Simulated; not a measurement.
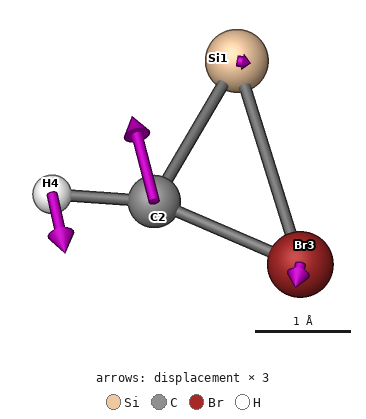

This is a relaxation of CHBrSi. The starting structure is drawn; purple arrows show the displacements, 3 times their true length. The two geometries are superimposed by the best rigid fit.

Style: ball-and-stick. Shown at a tilt.

Level of theory: RKS PBE-D4/def2-SVP.

Input
```yaml
crystal:
  periodic: [false, false, false]
  atoms:
    - {symbol: Si, position_ang: [1.142270, -0.714002, 0.861010]}
    - {symbol: C, position_ang: [-0.311424, -0.026792, -0.298486]}
    - {symbol: Br, position_ang: [-0.081515, 1.526504, 0.364862]}
    - {symbol: H, position_ang: [-0.749331, -0.785710, -0.927376]}
basis:
  gaussian: {orbitals: def2-SVP}
hamiltonian: {xc: pbe, dispersion: d4}
relax: {f_tol: 0.03, max_steps: 250}
```

Command:
```bash
dft run in.yaml --threads 2 --pin off --events-out ev --progress --plain --max-ram 4352MiB
```

Question: Which element moves most?

Answer: Carbon: up to 0.36 Å, against 0.25 Å for hydrogen.

Question: Describe the change and its energy.

Answer: Over 7 geometry steps the energy falls by 1.957 eV. Largest force component: 7.4 eV/Å at the start, 0.015 eV/Å at the end. C2 moves most after the best rigid fit: 0.36 Å. Largest moves by element: C 0.36 Å, H 0.25 Å, Br 0.10 Å, Si 0.05 Å. Near-neighbour distances that change, for instance: C2–Br3 1.705 → 1.991 Å, Si1–C2 1.982 → 1.736 Å, Si1–Br3 2.601 → 2.672 Å, C2–H4 1.079 → 1.098 Å. Bond angles that change, for instance: Br3–C2–H4 157.4° → 113.6°, Si1–C2–H4 113.3° → 155.0°, Si1–Br3–C2 49.7° → 40.5°. Cost: 7.5 s on 2 threads of Arm Neoverse V2 (shared host).
